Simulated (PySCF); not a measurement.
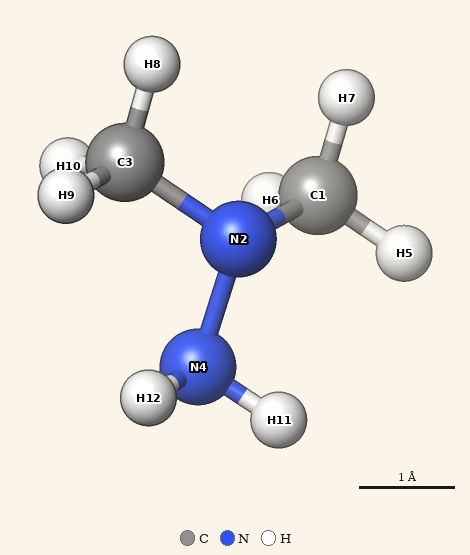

Figure 1. The input geometry (ball-and-stick view, seen at a tilt; atoms are numbered from 1 in the order of the input).

# Run report: C2H8N2, energy and gradient calculation

C2H8N2, SMILES CN(C)N, computed with HF/STO-3G, RHF (PySCF 2.14.0).

The geometry comes from this level: PBE0-D4/def2-TZVP. Figures and captions count atoms from 1; the log counts them from 0 in places.

Input file (job.py)
```python
import pyscf.grad
from pyscf import gto

system = gto.M(
    atom='geometry.xyz',
    charge=0,
    verbose=4,
    max_memory=1860,
    basis='sto-3g',
)

mf = system.RHF()
mf.conv_tol = 1e-10
mf.kernel()
if not mf.converged:
    mf = mf.newton().run(mf.mo_coeff, mf.mo_occ)

etot = mf.e_tot
print('E = %.10f Eh' % etot)
grad = mf.Gradients().kernel()
mf.analyze()
```

File geometry.xyz
```
12
C2H8N2
C     -0.549700     1.026070    -0.590450
N      0.254390    -0.153100    -0.366640
C      0.946400    -0.058140     0.898070
N     -0.661470    -1.274130    -0.262710
H     -1.058670     0.950230    -1.555230
H     -1.310520     1.170400     0.194300
H      0.103620     1.899360    -0.624140
H      1.610560     0.807290     0.874430
H      1.561150    -0.949160     1.052020
H      0.253000     0.037910     1.749780
H     -1.081640    -1.360410    -1.185440
H     -0.067120    -2.096310    -0.183980
```

Run on 1 thread of Arm Neoverse V1, 24 GiB of memory available, shared host.

Run as:
```bash
OMP_NUM_THREADS=1 python job.py
```

What the program printed
```
PySCF version 2.14.0

[INPUT] num. atoms = 12
[INPUT] num. electrons = 34
[INPUT] charge = 0
[INPUT] spin (= nelec alpha-beta = 2S) = 0
[INPUT] symmetry False subgroup None
[INPUT] Mole.unit = angstrom
[INPUT] Symbol           X                Y                Z      unit          X                Y                Z       unit  Magmom
[INPUT]  1 C     -0.549700000000   1.026070000000  -0.590450000000 AA   -1.038782450673   1.938991284632  -1.115788790249 Bohr   0.0
[INPUT]  2 N      0.254390000000  -0.153100000000  -0.366640000000 AA    0.480727428828  -0.289317069671  -0.692849186311 Bohr   0.0
[INPUT]  3 C      0.946400000000  -0.058140000000   0.898070000000 AA    1.788436804288  -0.109868676882   1.697106340688 Bohr   0.0
[INPUT]  4 N     -0.661470000000  -1.274130000000  -0.262710000000 AA   -1.249997139616  -2.407756747092  -0.496449950184 Bohr   0.0
[INPUT]  5 H     -1.058670000000   0.950230000000  -1.555230000000 AA   -2.000596356293   1.795674455345  -2.938958760707 Bohr   0.0
[INPUT]  6 H     -1.310520000000   1.170400000000   0.194300000000 AA   -2.476523880765   2.211735456191   0.367173786003 Bohr   0.0
[INPUT]  7 H      0.103620000000   1.899360000000  -0.624140000000 AA    0.195813421027   3.589270211954  -1.179453663386 Bohr   0.0
[INPUT]  8 H      1.610560000000   0.807290000000   0.874430000000 AA    3.043517307180   1.525557003100   1.652433215103 Bohr   0.0
[INPUT]  9 H      1.561150000000  -0.949160000000   1.052020000000 AA    2.950145939365  -1.793652448392   1.988029677565 Bohr   0.0
[INPUT] 10 H      0.253000000000   0.037910000000   1.749780000000 AA    0.478100709515   0.071639517382   3.306604978241 Bohr   0.0
[INPUT] 11 H     -1.081640000000  -1.360410000000  -1.185440000000 AA   -2.044003365375  -2.570802317120  -2.240156937104 Bohr   0.0
[INPUT] 12 H     -0.067120000000  -2.096310000000  -0.183980000000 AA   -0.126838417481  -3.961451772187  -0.347671812397 Bohr   0.0

nuclear repulsion = 139.605878213069
number of shells = 20
number of NR pGTOs = 84
number of NR cGTOs = 28
basis = sto-3g
ecp = {}

******** <class 'pyscf.scf.hf.RHF'> ********
method = RHF
initial guess = minao
damping factor = 0
level_shift factor = 0
DIIS = <class 'pyscf.scf.diis.CDIIS'>
diis_start_cycle = 1
diis_space = 8
diis_damp = 0
SCF conv_tol = 1e-10
SCF conv_tol_grad = None
SCF max_cycles = 50
direct_scf = True
direct_scf_tol = 1e-13
Set gradient conv threshold to 1e-05
Initial guess from minao.
init E= -187.462563057898
  HOMO = -0.138100434525791  LUMO = 0.370501879296291  gap/eV = 13.83977
cycle= 1 E= -186.879851682635  delta_E= 0.583  |g|= 0.245  |ddm|= 4.07
  HOMO = -0.226079587028085  LUMO = 0.588894953947634  gap/eV = 22.17659
cycle= 2 E= -186.903459150807  delta_E= -0.0236  |g|= 0.0584  |ddm|= 0.406
  HOMO = -0.26466621435569  LUMO = 0.561757124008824  gap/eV = 22.48812
cycle= 3 E= -186.905051502525  delta_E= -0.00159  |g|= 0.0168  |ddm|= 0.121
  HOMO = -0.263284844418065  LUMO = 0.566600486716096  gap/eV = 22.58233
cycle= 4 E= -186.905234245209  delta_E= -0.000183  |g|= 0.00322  |ddm|= 0.0494
  HOMO = -0.263129347644163  LUMO = 0.567338882913312  gap/eV = 22.59819
cycle= 5 E= -186.905242227062  delta_E= -7.98e-06  |g|= 0.000642  |ddm|= 0.0116
  HOMO = -0.263425417111191  LUMO = 0.567125947946398  gap/eV = 22.60045
cycle= 6 E= -186.905242488146  delta_E= -2.61e-07  |g|= 6.65e-05  |ddm|= 0.00216
  HOMO = -0.263414518822845  LUMO = 0.567153432540564  gap/eV = 22.60091
cycle= 7 E= -186.905242490778  delta_E= -2.63e-09  |g|= 1.21e-05  |ddm|= 0.000198
  HOMO = -0.263409941115245  LUMO = 0.567156219357185  gap/eV = 22.60086
cycle= 8 E= -186.905242490844  delta_E= -6.59e-11  |g|= 2.83e-06  |ddm|= 2.47e-05
  HOMO = -0.263410815646375  LUMO = 0.567155412529858  gap/eV = 22.60086
```

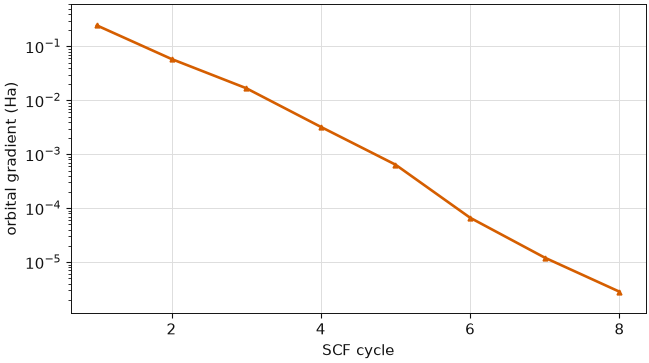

Figure 2. Convergence of the self-consistent field: orbital gradient against the SCF cycle. The residual falls at every step.

```
Extra cycle  E= -186.905242490849  delta_E= -4.72e-12  |g|= 1.11e-06  |ddm|= 6.76e-06
converged SCF energy = -186.905242490849
E = -186.9052424908 Eh

******** <class 'pyscf.grad.rhf.Gradients'> for <class 'pyscf.scf.hf.RHF'> ********
unit = Eh/Bohr
--------------- RHF gradients ---------------
         x                y                z
0 C     0.0267030183    -0.0357729886     0.0044548052
1 N    -0.0191206447     0.0167418751     0.0314083837
2 C    -0.0186279065    -0.0028486809    -0.0405848660
3 N     0.0245457769     0.0032681439    -0.0224787264
4 H    -0.0013015920     0.0003918728    -0.0034687967
5 H    -0.0054959675    -0.0011449930     0.0065439228
6 H     0.0025238598     0.0010726556    -0.0009269380
7 H     0.0018648204     0.0015661171    -0.0015857468
8 H     0.0026728477    -0.0025055331     0.0005074083
9 H    -0.0069396718    -0.0000861319     0.0050813707
10 H     0.0074343982     0.0017865830     0.0212462201
11 H    -0.0142589388     0.0175310801    -0.0001970370
----------------------------------------------
**** SCF Summaries ****
Total Energy =                        -186.905242490849105
Nuclear Repulsion Energy =             139.605878213069388
One-electron Energy =                 -530.532142189832939
Two-electron Energy =                  204.021021485914446
Two-electron Coulomb Energy =          230.585685965752361
DFT Exchange-Correlation Energy =      -26.564664479837916
HOMO-LUMO gap [eV] =                    22.600858250078890
**** MO energy ****
MO #1   energy= -15.3523307014948  occ= 2
MO #2   energy= -15.3393633724819  occ= 2
MO #3   energy= -11.0696478829349  occ= 2
MO #4   energy= -11.0694521533228  occ= 2
MO #5   energy= -1.23347270804159  occ= 2
MO #6   energy= -1.02359891108789  occ= 2
MO #7   energy= -0.915196605320583 occ= 2
MO #8   energy= -0.783301359204338 occ= 2
MO #9   energy= -0.620736580734449 occ= 2
MO #10  energy= -0.611779531728943 occ= 2
MO #11  energy= -0.589522210017613 occ= 2
MO #12  energy= -0.522057562626692 occ= 2
MO #13  energy= -0.502296359277844 occ= 2
MO #14  energy= -0.465049338429124 occ= 2
MO #15  energy= -0.463833731701263 occ= 2
MO #16  energy= -0.420001612998837 occ= 2
MO #17  energy= -0.263410815646375 occ= 2
MO #18  energy= 0.567155412529858  occ= 0
MO #19  energy= 0.615862056072395  occ= 0
MO #20  energy= 0.639145252883063  occ= 0
MO #21  energy= 0.656650655027721  occ= 0
MO #22  energy= 0.692558261946757  occ= 0
MO #23  energy= 0.707438003120292  occ= 0
MO #24  energy= 0.730266863474125  occ= 0
MO #25  energy= 0.742966675254307  occ= 0
MO #26  energy= 0.751389554441147  occ= 0
MO #27  energy= 0.765697684566868  occ= 0
MO #28  energy= 0.795207103491796  occ= 0
 ** Mulliken pop on meta-lowdin orthogonal AOs  **
 ** Mulliken pop  **
pop of  0 C 1s            1.99980
pop of  0 C 2s            1.01904
pop of  0 C 2px           1.00751
pop of  0 C 2py           0.95867
pop of  0 C 2pz           1.04804
pop of  1 N 1s            1.99988
pop of  1 N 2s            1.42034
pop of  1 N 2px           1.27988
pop of  1 N 2py           1.00871
pop of  1 N 2pz           1.42210
pop of  2 C 1s            1.99980
pop of  2 C 2s            1.01904
pop of  2 C 2px           1.01853
pop of  2 C 2py           1.05453
pop of  2 C 2pz           0.94111
pop of  3 N 1s            1.99987
pop of  3 N 2s            1.44225
pop of  3 N 2px           1.31620
pop of  3 N 2py           1.02350
pop of  3 N 2pz           1.43739
pop of  4 H 1s            0.96530
pop of  5 H 1s            0.97059
pop of  6 H 1s            0.96128
pop of  7 H 1s            0.96132
pop of  8 H 1s            0.96526
pop of  9 H 1s            0.97057
pop of  10 H 1s           0.89475
pop of  11 H 1s           0.89475
 ** Mulliken atomic charges  **
charge of    0C =     -0.03306
charge of    1N =     -0.13091
charge of    2C =     -0.03300
charge of    3N =     -0.21921
charge of    4H =      0.03470
charge of    5H =      0.02941
charge of    6H =      0.03872
charge of    7H =      0.03868
charge of    8H =      0.03474
charge of    9H =      0.02943
charge of   10H =      0.10525
charge of   11H =      0.10525
Dipole moment(X, Y, Z, Debye):  0.25731,  0.02679, -0.24896
```

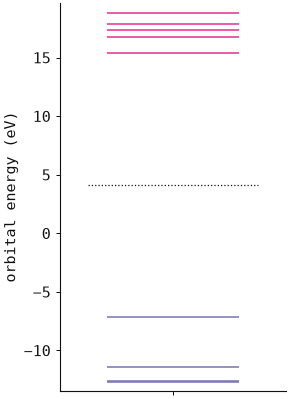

Figure 3. Orbital energies near the frontier; the dotted line parts filled from empty levels, and levels within 0.02 eV of each other stand side by side. Highest filled −7.17 eV, lowest empty 15.43 eV, 22.60 eV apart.

Key numbers

- outcome: converged
- total energy: −186.905242 hartree
- basis functions: 28
- largest force: 2.307 eV/Å
- HOMO: −7.17 eV
- LUMO: 15.43 eV
- dipole moment: 0.36 D
- wall time: 1.6 s
- peak memory: 0.12 GiB
